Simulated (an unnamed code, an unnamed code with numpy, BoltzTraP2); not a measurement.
# YRhN2 (invented, alpha-NaFeO2 type): hole mobility, acoustic against temperature, fitted and tested on a withheld row

System: YRhN2 (invented, alpha-NaFeO2 type), 1 Y, 1 Rh and 2 N in the cell, space group R-3m. Cell as run: a = 5.050, b = 5.050, c = 5.050 Å, angles 38.5, 38.5, 38.5°, 4 atoms. From the study “What limits the mobility in YRhN2 (invented, alpha-NaFeO2 type)”.

Method: DFT PBEsol, scalar-relativistic, plane waves, PAW (unnamed code). Settings shared by all rows: cutoff 420 eV. The relaxation-time mobilities include in-scattering, computed again from the inputs after a first pass without it. The continuum model cannot tell whether a carrier traps itself on a few atoms, as holes do in many halides and oxides. Two models stand side by side: the polaron model dresses the carrier and counts polar modes alone, while the relaxation-time model keeps the bare mass and adds acoustic and impurity scattering, so their mobilities need not agree. Hellwarth's formula also reads low where kT is well under the phonon energy, by about 3kT/2ħω. These are closed-form models on parabolic, isotropic bands, good for trends.

Models at n = N_ionised = 1e16 cm^-3; no intervalley or optical deformation scattering.

Results; the value marked ? is withheld:

```tsv
temperature (K)	hole mobility, acoustic (cm²/Vs)
100	94600
150	51500
200	33500
300	18200
400	?
500	8470
700	5110
```

**Question.** Choose a law, fit it, and give the withheld hole mobility, acoustic (temperature = 400 K).

**Law.** Phonon-limited mobilities often follow a power of the temperature over a limited range, a straight line of ln μ against ln T. Only rows from 200 K up are used. In symbols, ln μ = c0 + c1 ln T, with hole mobility, acoustic in cm²/Vs.

**Fit.** Least squares on 4 rows: the means are 5.94195 for ln T and 9.45295 for ln μ; the sums about the means are Sxx = 0.916402 and Sxy = -1.37498. So c1 = Sxy/Sxx = -1.5004 and c0 = 9.45295 − c1 × 5.94195 = 18.368.

```tsv
temperature (K)	ln T	ln μ	computed	fit	computed − fit
200	5.2983	10.4193	33500	33470.9	29.1
300	5.7038	9.8092	18200	18215.3	-15.3
500	6.2146	9.0443	8470	8464.3	5.7
700	6.5511	8.5390	5110	5108.8	1.2
```

The exponent is c1 = -1.5, so μ goes as T^-1.5 over this range. This recovers the T^(−3/2) law that the deformation-potential formula has built in.

**Prediction.** At temperature = 400 K, ln T = 5.9915, the fit gives ln μ = 9.3784, so the law predicts 11829.5 cm²/Vs. The computed value is 11800 cm²/Vs, 29.5 below the prediction (0.2 % of it). The row lies between fitted rows, so this is an interpolation.

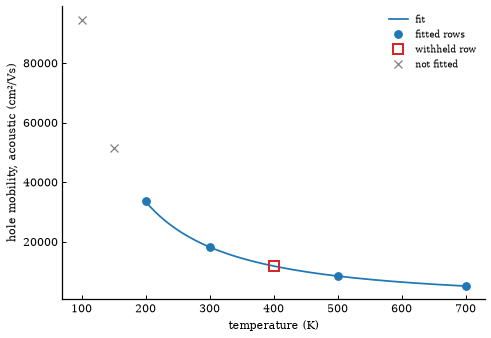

The rows, the fitted law and the withheld row.

Wall times in the study that this comes from, which may hold more runs than are used here (PBEsol, YRhN2, 4 atoms), all on 2 threads of Intel Xeon Platinum 8375C at 2.90GHz (Ice Lake), shared host:

| program | run | k-mesh | cutoff | dense mesh | runs | wall time |
| --- | --- | --- | --- | --- | --- | --- |
| unnamed code | SCF | 6×6×6 | 420 eV | – | 1 | 0.96 s |
| unnamed code | cell relaxation | 9×9×9 | 420 eV | – | 3 | 4.9 to 17 s each |
| unnamed code | SCF, dense-mesh levels and bands, from a saved state | 9×9×9 | 420 eV | 18×18×18 | 1 | 10 s |
| unnamed code | SCF and states at listed k-points, from a saved state | 9×9×9 | 420 eV | – | 3 | 3.6 to 6.2 s each |
| BoltzTraP2 | BoltzTraP2 interpolation and integration | – | – | 18×18×18 | 1 | 6.4 s |
| unnamed code | relaxation of atoms and states at listed k-points | 9×9×9 | 420 eV | – | 6 | 2.8 to 11 s each |
| unnamed code | DFPT phonons | 9×9×9 | 420 eV | – | 1 | 2.3 min |

[Launcher and loader lines and one remark on files are left out of these logs.]

[Logs are printed without paths, hosts, clocks, repeated set-up lines and the standing remarks that a program may print on its own settings, such as how far it seeks lower states.]

[Hosts, paths, dates, database ids (printed as entryN), source tags and the programs' standing remarks are cut or masked in the printed files.]
